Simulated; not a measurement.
C$_{3}$H$_{9}$BFN: molecular dynamics (part 1 of 5)

- system: C$_{3}$H$_{9}$BFN
- method: RKS BHLYP-D4/STO-3G

It belongs to a series of runs on one base structure; here: dynamics from the start.

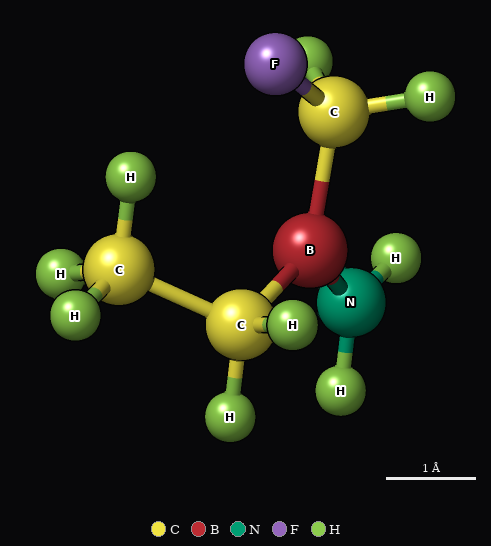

*The structure as given in the input (ball-and-stick view, seen at a tilt).*

Bond lengths as drawn: B–C 1.58 to 1.60 Å, B–N 1.38 Å, C–C 1.55 Å, C–F 1.41 Å, C–H 1.09 to 1.11 Å and H–N 1.03 Å.

Summary

```json
{"quantity": "outcome", "value": "finished"}
{"quantity": "mean temperature over the second half", "value": "58 K"}
{"quantity": "trajectory", "value": "600 steps, 300 fs"}
{"quantity": "ensemble", "value": "nvt_nose_hoover"}
{"quantity": "temperature in the input", "value": "100.0 K"}
{"quantity": "time step", "value": "0.5 fs"}
{"quantity": "potential energy (last step)", "value": "−8033.0778 eV"}
{"quantity": "mean-field energy (last step)", "value": "−8032.7750 eV"}
{"quantity": "largest force (length of the vector) (last step)", "value": "2.259 eV/Å"}
{"quantity": "hardware", "value": "1 thread of Arm Neoverse V1, 24 GiB of memory available, shared host"}
{"quantity": "wall time", "value": "22 min"}
{"quantity": "peak memory", "value": "0.093 GiB"}
```

So short a trajectory is not equilibrated. The temperature stays far from the 100 K of the thermostat over the second half: the run isn't equilibrated.

Input file
```yaml
crystal:
  periodic: [false, false, false]
  atoms:
    - { symbol: C, position_ang: [-0.617316, 1.01394, 1.46839] }
    - { symbol: C, position_ang: [0.421978, -0.065864, 1.076831] }
    - { symbol: B, position_ang: [0.211455, -0.553678, -0.413082] }
    - { symbol: "N", position_ang: [0.032664, -1.889248, -0.707575] }
    - { symbol: C, position_ang: [0.204726, 0.500472, -1.622619] }
    - { symbol: F, position_ang: [0.220029, 1.844148, -1.205528] }
    - { symbol: H, position_ang: [-0.407971, 1.424175, 2.458353] }
    - { symbol: H, position_ang: [-1.627527, 0.599921, 1.47965] }
    - { symbol: H, position_ang: [-0.585179, 1.822942, 0.734954] }
    - { symbol: H, position_ang: [1.418516, 0.378719, 1.166271] }
    - { symbol: H, position_ang: [0.380064, -0.8941, 1.788957] }
    - { symbol: H, position_ang: [-0.112378, -2.258282, -1.656739] }
    - { symbol: H, position_ang: [0.033475, -2.631038, 0.004495] }
    - { symbol: H, position_ang: [1.083834, 0.320249, -2.272575] }
    - { symbol: H, position_ang: [-0.678171, 0.336744, -2.270482] }
basis:
  gaussian: { orbitals: STO-3G }
hamiltonian:
  xc: { name: BHLYP }
  dispersion: d4
md:
  timestep: 0.5
  n_steps: 600
  ensemble: nvt_nose_hoover
  temperature: 100.0
  initial_velocities: maxwell_boltzmann
  seed: 380691
  nose_hoover: { tau: 300.0, chain_length: 1 }
scf:
  lower_state_search: "off"
```

Run as:
```bash
dft run input.yaml --threads 1 --pin off --max-ram 2048MiB --backend cpu --events-out ev --progress --plain --runs-dir out
```

Log
```
Engine: dft, aarch64-unknown-linux-gnu
Functional definition: BHLYP
  parameter a = 0.5
  exchange = (1 - a)*b88_x + a*exact_x
  correlation = lyp_c
these checks for a lower state are left out or cut short: stability, starts, cluster_reference, orbital_swaps, neighbouring_geometries, increment
597 factors; integrals over basis functions are off by at most 1.8e-5 eV
mean field evaluation 1: about -8031.5470 eV, gradient 1.9e1 eV
mean field evaluation 2: about -8032.4298 eV, gradient 1.2e1 eV
mean field evaluation 4: about -8032.8357 eV, gradient 5.5e-1 eV
mean field evaluation 8: about -8032.8717 eV, gradient 1.4e-2 eV
mean field -8032.87168562 eV, -295.2025895707 hartree, gradient 4.3e-6 eV, S^2 0.000000; 0 other end points of the search recorded, 0 dependent functions left out
the calculation of the forces begins
reference -8032.87183312 eV, -295.2025949911 hartree; 24, 24 occupied and 15, 15 virtual orbitals, 597 factors
md step     0: t =     0.00 fs  T =   100.0 K  F+E_penalty+E_count = -8033.17487619 eV  E_kin = 0.168038 eV  conserved = -8033.00683819 eV  (13 SCF iters)
these checks for a lower state are left out or cut short: stability, starts, cluster_reference, orbital_swaps, neighbouring_geometries, increment
597 factors; integrals over basis functions are off by at most 1.8e-5 eV
mean field evaluation 16: about -8032.8316 eV, gradient 4.3e-1 eV
mean field -8032.86738538 eV, -295.2024315395 hartree, gradient 2.7e-6 eV, S^2 0.000000; 0 other end points of the search recorded, 0 dependent functions left out
the calculation of the forces begins
reference -8032.86753291 eV, -295.2024369612 hartree; 24, 24 occupied and 15, 15 virtual orbitals, 597 factors
md step     1: t =     0.50 fs  T =    97.5 K  F+E_penalty+E_count = -8033.17056858 eV  E_kin = 0.163819 eV  conserved = -8033.00674930 eV  (13 SCF iters)
[... from here on the SCF iterations and repeated set-up lines of each step are left out, up to the last step ...]
md step     2: t =     1.00 fs  T =    90.7 K  F+E_penalty+E_count = -8033.15896111 eV  E_kin = 0.152413 eV  conserved = -8033.00654834 eV  (13 SCF iters)
md step     3: t =     1.50 fs  T =    81.4 K  F+E_penalty+E_count = -8033.14314979 eV  E_kin = 0.136832 eV  conserved = -8033.00631780 eV  (13 SCF iters)
md step     4: t =     2.00 fs  T =    71.8 K  F+E_penalty+E_count = -8033.12671820 eV  E_kin = 0.120577 eV  conserved = -8033.00614111 eV  (13 SCF iters)
md step     5: t =     2.50 fs  T =    63.3 K  F+E_penalty+E_count = -8033.11243373 eV  E_kin = 0.106365 eV  conserved = -8033.00606990 eV  (13 SCF iters)
md step     6: t =     3.00 fs  T =    56.7 K  F+E_penalty+E_count = -8033.10143114 eV  E_kin = 0.095325 eV  conserved = -8033.00610761 eV  (12 SCF iters)
md step     7: t =     3.50 fs  T =    51.7 K  F+E_penalty+E_count = -8033.09315620 eV  E_kin = 0.086948 eV  conserved = -8033.00621029 eV  (13 SCF iters)
md step     8: t =     4.00 fs  T =    47.5 K  F+E_penalty+E_count = -8033.08605287 eV  E_kin = 0.079750 eV  conserved = -8033.00630580 eV  (13 SCF iters)
md step     9: t =     4.50 fs  T =    43.1 K  F+E_penalty+E_count = -8033.07868697 eV  E_kin = 0.072364 eV  conserved = -8033.00632650 eV  (13 SCF iters)
md step    10: t =     5.00 fs  T =    38.4 K  F+E_penalty+E_count = -8033.07078629 eV  E_kin = 0.064546 eV  conserved = -8033.00624517 eV  (13 SCF iters)
md step    11: t =     5.50 fs  T =    34.3 K  F+E_penalty+E_count = -8033.06364319 eV  E_kin = 0.057554 eV  conserved = -8033.00609559 eV  (13 SCF iters)
md step    12: t =     6.00 fs  T =    31.9 K  F+E_penalty+E_count = -8033.05957900 eV  E_kin = 0.053627 eV  conserved = -8033.00595958 eV  (13 SCF iters)
md step    13: t =     6.50 fs  T =    32.6 K  F+E_penalty+E_count = -8033.06068580 eV  E_kin = 0.054774 eV  conserved = -8033.00592036 eV  (13 SCF iters)
md step    14: t =     7.00 fs  T =    36.6 K  F+E_penalty+E_count = -8033.06755755 eV  E_kin = 0.061557 eV  conserved = -8033.00601085 eV  (12 SCF iters)
md step    15: t =     7.50 fs  T =    43.2 K  F+E_penalty+E_count = -8033.07878537 eV  E_kin = 0.072603 eV  conserved = -8033.00619520 eV  (13 SCF iters)
md step    16: t =     8.00 fs  T =    50.7 K  F+E_penalty+E_count = -8033.09149671 eV  E_kin = 0.085117 eV  conserved = -8033.00639542 eV  (13 SCF iters)
md step    17: t =     8.50 fs  T =    57.1 K  F+E_penalty+E_count = -8033.10255006 eV  E_kin = 0.096033 eV  conserved = -8033.00653712 eV  (13 SCF iters)
md step    18: t =     9.00 fs  T =    61.4 K  F+E_penalty+E_count = -8033.10969043 eV  E_kin = 0.103131 eV  conserved = -8033.00658319 eV  (13 SCF iters)
md step    19: t =     9.50 fs  T =    62.9 K  F+E_penalty+E_count = -8033.11214863 eV  E_kin = 0.105638 eV  conserved = -8033.00653946 eV  (13 SCF iters)
md step    20: t =    10.00 fs  T =    62.0 K  F+E_penalty+E_count = -8033.11056855 eV  E_kin = 0.104160 eV  conserved = -8033.00644228 eV  (13 SCF iters)
md step    21: t =    10.50 fs  T =    59.6 K  F+E_penalty+E_count = -8033.10644491 eV  E_kin = 0.100144 eV  conserved = -8033.00633943 eV  (13 SCF iters)
md step    22: t =    11.00 fs  T =    56.6 K  F+E_penalty+E_count = -8033.10137300 eV  E_kin = 0.095145 eV  conserved = -8033.00627185 eV  (13 SCF iters)
md step    23: t =    11.50 fs  T =    53.7 K  F+E_penalty+E_count = -8033.09640776 eV  E_kin = 0.090198 eV  conserved = -8033.00625876 eV  (12 SCF iters)
md step    24: t =    12.00 fs  T =    50.9 K  F+E_penalty+E_count = -8033.09176920 eV  E_kin = 0.085533 eV  conserved = -8033.00628983 eV  (12 SCF iters)
md step    25: t =    12.50 fs  T =    48.0 K  F+E_penalty+E_count = -8033.08701063 eV  E_kin = 0.080740 eV  conserved = -8033.00632962 eV  (12 SCF iters)
md step    26: t =    13.00 fs  T =    44.8 K  F+E_penalty+E_count = -8033.08157079 eV  E_kin = 0.075299 eV  conserved = -8033.00633537 eV  (12 SCF iters)
md step    27: t =    13.50 fs  T =    41.2 K  F+E_penalty+E_count = -8033.07541411 eV  E_kin = 0.069196 eV  conserved = -8033.00628584 eV  (12 SCF iters)
md step    28: t =    14.00 fs  T =    37.6 K  F+E_penalty+E_count = -8033.06934236 eV  E_kin = 0.063217 eV  conserved = -8033.00619800 eV  (12 SCF iters)
md step    29: t =    14.50 fs  T =    34.9 K  F+E_penalty+E_count = -8033.06472529 eV  E_kin = 0.058684 eV  conserved = -8033.00611872 eV  (12 SCF iters)
md step    30: t =    15.00 fs  T =    33.8 K  F+E_penalty+E_count = -8033.06279208 eV  E_kin = 0.056783 eV  conserved = -8033.00609079 eV  (13 SCF iters)
md step    31: t =    15.50 fs  T =    34.5 K  F+E_penalty+E_count = -8033.06398483 eV  E_kin = 0.057948 eV  conserved = -8033.00612257 eV  (13 SCF iters)
md step    32: t =    16.00 fs  T =    36.7 K  F+E_penalty+E_count = -8033.06782598 eV  E_kin = 0.061731 eV  conserved = -8033.00618623 eV  (13 SCF iters)
md step    33: t =    16.50 fs  T =    40.0 K  F+E_penalty+E_count = -8033.07331995 eV  E_kin = 0.067169 eV  conserved = -8033.00624727 eV  (13 SCF iters)
md step    34: t =    17.00 fs  T =    43.6 K  F+E_penalty+E_count = -8033.07948725 eV  E_kin = 0.073302 eV  conserved = -8033.00628806 eV  (13 SCF iters)
md step    35: t =    17.50 fs  T =    47.3 K  F+E_penalty+E_count = -8033.08564621 eV  E_kin = 0.079442 eV  conserved = -8033.00631358 eV  (13 SCF iters)
md step    36: t =    18.00 fs  T =    50.7 K  F+E_penalty+E_count = -8033.09135805 eV  E_kin = 0.085138 eV  conserved = -8033.00633725 eV  (13 SCF iters)
md step    37: t =    18.50 fs  T =    53.6 K  F+E_penalty+E_count = -8033.09623374 eV  E_kin = 0.089994 eV  conserved = -8033.00636587 eV  (13 SCF iters)
md step    38: t =    19.00 fs  T =    55.7 K  F+E_penalty+E_count = -8033.09982177 eV  E_kin = 0.093561 eV  conserved = -8033.00639657 eV  (12 SCF iters)
md step    39: t =    19.50 fs  T =    56.8 K  F+E_penalty+E_count = -8033.10164393 eV  E_kin = 0.095369 eV  conserved = -8033.00642051 eV  (12 SCF iters)
md step    40: t =    20.00 fs  T =    56.6 K  F+E_penalty+E_count = -8033.10132416 eV  E_kin = 0.095050 eV  conserved = -8033.00642934 eV  (12 SCF iters)
md step    41: t =    20.50 fs  T =    55.0 K  F+E_penalty+E_count = -8033.09872949 eV  E_kin = 0.092479 eV  conserved = -8033.00641565 eV  (13 SCF iters)
md step    42: t =    21.00 fs  T =    52.3 K  F+E_penalty+E_count = -8033.09409376 eV  E_kin = 0.087895 eV  conserved = -8033.00637430 eV  (13 SCF iters)
md step    43: t =    21.50 fs  T =    48.8 K  F+E_penalty+E_count = -8033.08809790 eV  E_kin = 0.081977 eV  conserved = -8033.00630652 eV  (13 SCF iters)
md step    44: t =    22.00 fs  T =    45.1 K  F+E_penalty+E_count = -8033.08183382 eV  E_kin = 0.075800 eV  conserved = -8033.00622781 eV  (13 SCF iters)
md step    45: t =    22.50 fs  T =    42.0 K  F+E_penalty+E_count = -8033.07654652 eV  E_kin = 0.070581 eV  conserved = -8033.00616826 eV  (13 SCF iters)
md step    46: t =    23.00 fs  T =    40.0 K  F+E_penalty+E_count = -8033.07316271 eV  E_kin = 0.067216 eV  conserved = -8033.00615806 eV  (13 SCF iters)
md step    47: t =    23.50 fs  T =    39.2 K  F+E_penalty+E_count = -8033.07184066 eV  E_kin = 0.065858 eV  conserved = -8033.00620236 eV  (13 SCF iters)
md step    48: t =    24.00 fs  T =    39.2 K  F+E_penalty+E_count = -8033.07190290 eV  E_kin = 0.065860 eV  conserved = -8033.00627084 eV  (12 SCF iters)
md step    49: t =    24.50 fs  T =    39.4 K  F+E_penalty+E_count = -8033.07230256 eV  E_kin = 0.066225 eV  conserved = -8033.00631514 eV  (13 SCF iters)
md step    50: t =    25.00 fs  T =    39.5 K  F+E_penalty+E_count = -8033.07235367 eV  E_kin = 0.066296 eV  conserved = -8033.00630386 eV  (13 SCF iters)
md step    51: t =    25.50 fs  T =    39.4 K  F+E_penalty+E_count = -8033.07220912 eV  E_kin = 0.066220 eV  conserved = -8033.00624432 eV  (13 SCF iters)
md step    52: t =    26.00 fs  T =    39.8 K  F+E_penalty+E_count = -8033.07275588 eV  E_kin = 0.066845 eV  conserved = -8033.00617607 eV  (13 SCF iters)
md step    53: t =    26.50 fs  T =    41.2 K  F+E_penalty+E_count = -8033.07502109 eV  E_kin = 0.069152 eV  conserved = -8033.00614384 eV  (13 SCF iters)
md step    54: t =    27.00 fs  T =    43.8 K  F+E_penalty+E_count = -8033.07948744 eV  E_kin = 0.073601 eV  conserved = -8033.00617226 eV  (13 SCF iters)
md step    55: t =    27.50 fs  T =    47.5 K  F+E_penalty+E_count = -8033.08570728 eV  E_kin = 0.079749 eV  conserved = -8033.00625554 eV  (13 SCF iters)
md step    56: t =    28.00 fs  T =    51.4 K  F+E_penalty+E_count = -8033.09238522 eV  E_kin = 0.086332 eV  conserved = -8033.00636297 eV  (13 SCF iters)
md step    57: t =    28.50 fs  T =    54.6 K  F+E_penalty+E_count = -8033.09785472 eV  E_kin = 0.091726 eV  conserved = -8033.00645241 eV  (13 SCF iters)
md step    58: t =    29.00 fs  T =    56.3 K  F+E_penalty+E_count = -8033.10073260 eV  E_kin = 0.094584 eV  conserved = -8033.00648761 eV  (12 SCF iters)
md step    59: t =    29.50 fs  T =    56.2 K  F+E_penalty+E_count = -8033.10048990 eV  E_kin = 0.094393 eV  conserved = -8033.00645142 eV  (13 SCF iters)
md step    60: t =    30.00 fs  T =    54.6 K  F+E_penalty+E_count = -8033.09771366 eV  E_kin = 0.091728 eV  conserved = -8033.00635561 eV  (13 SCF iters)
md step    61: t =    30.50 fs  T =    52.4 K  F+E_penalty+E_count = -8033.09391039 eV  E_kin = 0.088054 eV  conserved = -8033.00624119 eV  (13 SCF iters)
md step    62: t =    31.00 fs  T =    50.6 K  F+E_penalty+E_count = -8033.09086222 eV  E_kin = 0.085100 eV  conserved = -8033.00616245 eV  (13 SCF iters)
md step    63: t =    31.50 fs  T =    50.0 K  F+E_penalty+E_count = -8033.08978787 eV  E_kin = 0.084044 eV  conserved = -8033.00615863 eV  (12 SCF iters)
md step    64: t =    32.00 fs  T =    50.6 K  F+E_penalty+E_count = -8033.09074950 eV  E_kin = 0.084951 eV  conserved = -8033.00622781 eV  (12 SCF iters)
md step    65: t =    32.50 fs  T =    51.7 K  F+E_penalty+E_count = -8033.09268694 eV  E_kin = 0.086805 eV  conserved = -8033.00632643 eV  (12 SCF iters)
md step    66: t =    33.00 fs  T =    52.5 K  F+E_penalty+E_count = -8033.09408099 eV  E_kin = 0.088144 eV  conserved = -8033.00639776 eV  (13 SCF iters)
md step    67: t =    33.50 fs  T =    52.3 K  F+E_penalty+E_count = -8033.09381825 eV  E_kin = 0.087887 eV  conserved = -8033.00640765 eV  (13 SCF iters)
md step    68: t =    34.00 fs  T =    51.1 K  F+E_penalty+E_count = -8033.09172404 eV  E_kin = 0.085857 eV  conserved = -8033.00635966 eV  (13 SCF iters)
md step    69: t =    34.50 fs  T =    49.2 K  F+E_penalty+E_count = -8033.08852447 eV  E_kin = 0.082749 eV  conserved = -8033.00628470 eV  (13 SCF iters)
md step    70: t =    35.00 fs  T =    47.4 K  F+E_penalty+E_count = -8033.08538635 eV  E_kin = 0.079694 eV  conserved = -8033.00621739 eV  (13 SCF iters)
md step    71: t =    35.50 fs  T =    46.3 K  F+E_penalty+E_count = -8033.08336507 eV  E_kin = 0.077722 eV  conserved = -8033.00618346 eV  (13 SCF iters)
md step    72: t =    36.00 fs  T =    46.0 K  F+E_penalty+E_count = -8033.08299145 eV  E_kin = 0.077353 eV  conserved = -8033.00619399 eV  (13 SCF iters)
md step    73: t =    36.50 fs  T =    46.7 K  F+E_penalty+E_count = -8033.08409098 eV  E_kin = 0.078417 eV  conserved = -8033.00624491 eV  (12 SCF iters)
md step    74: t =    37.00 fs  T =    47.7 K  F+E_penalty+E_count = -8033.08584986 eV  E_kin = 0.080119 eV  conserved = -8033.00631817 eV  (13 SCF iters)
md step    75: t =    37.50 fs  T =    48.4 K  F+E_penalty+E_count = -8033.08711650 eV  E_kin = 0.081337 eV  conserved = -8033.00638324 eV  (13 SCF iters)
md step    76: t =    38.00 fs  T =    48.3 K  F+E_penalty+E_count = -8033.08687998 eV  E_kin = 0.081092 eV  conserved = -8033.00640926 eV  (13 SCF iters)
md step    77: t =    38.50 fs  T =    47.0 K  F+E_penalty+E_count = -8033.08474559 eV  E_kin = 0.079003 eV  conserved = -8033.00638064 eV  (13 SCF iters)
md step    78: t =    39.00 fs  T =    44.9 K  F+E_penalty+E_count = -8033.08116464 eV  E_kin = 0.075510 eV  conserved = -8033.00630891 eV  (13 SCF iters)
md step    79: t =    39.50 fs  T =    42.7 K  F+E_penalty+E_count = -8033.07725039 eV  E_kin = 0.071693 eV  conserved = -8033.00622857 eV  (13 SCF iters)
md step    80: t =    40.00 fs  T =    40.9 K  F+E_penalty+E_count = -8033.07425164 eV  E_kin = 0.068762 eV  conserved = -8033.00617606 eV  (13 SCF iters)
md step    81: t =    40.50 fs  T =    40.2 K  F+E_penalty+E_count = -8033.07299781 eV  E_kin = 0.067532 eV  conserved = -8033.00616731 eV  (13 SCF iters)
md step    82: t =    41.00 fs  T =    40.6 K  F+E_penalty+E_count = -8033.07365110 eV  E_kin = 0.068177 eV  conserved = -8033.00619176 eV  (13 SCF iters)
md step    83: t =    41.50 fs  T =    41.9 K  F+E_penalty+E_count = -8033.07585219 eV  E_kin = 0.070358 eV  conserved = -8033.00622748 eV  (13 SCF iters)
md step    84: t =    42.00 fs  T =    43.8 K  F+E_penalty+E_count = -8033.07904446 eV  E_kin = 0.073535 eV  conserved = -8033.00626002 eV  (13 SCF iters)
md step    85: t =    42.50 fs  T =    45.9 K  F+E_penalty+E_count = -8033.08270141 eV  E_kin = 0.077182 eV  conserved = -8033.00628730 eV  (13 SCF iters)
md step    86: t =    43.00 fs  T =    48.1 K  F+E_penalty+E_count = -8033.08637959 eV  E_kin = 0.080857 eV  conserved = -8033.00630988 eV  (13 SCF iters)
md step    87: t =    43.50 fs  T =    50.1 K  F+E_penalty+E_count = -8033.08972101 eV  E_kin = 0.084205 eV  conserved = -8033.00632362 eV  (13 SCF iters)
md step    88: t =    44.00 fs  T =    51.8 K  F+E_penalty+E_count = -8033.09251525 eV  E_kin = 0.087022 eV  conserved = -8033.00632229 eV  (13 SCF iters)
md step    89: t =    44.50 fs  T =    53.2 K  F+E_penalty+E_count = -8033.09478472 eV  E_kin = 0.089329 eV  conserved = -8033.00630618 eV  (13 SCF iters)
```
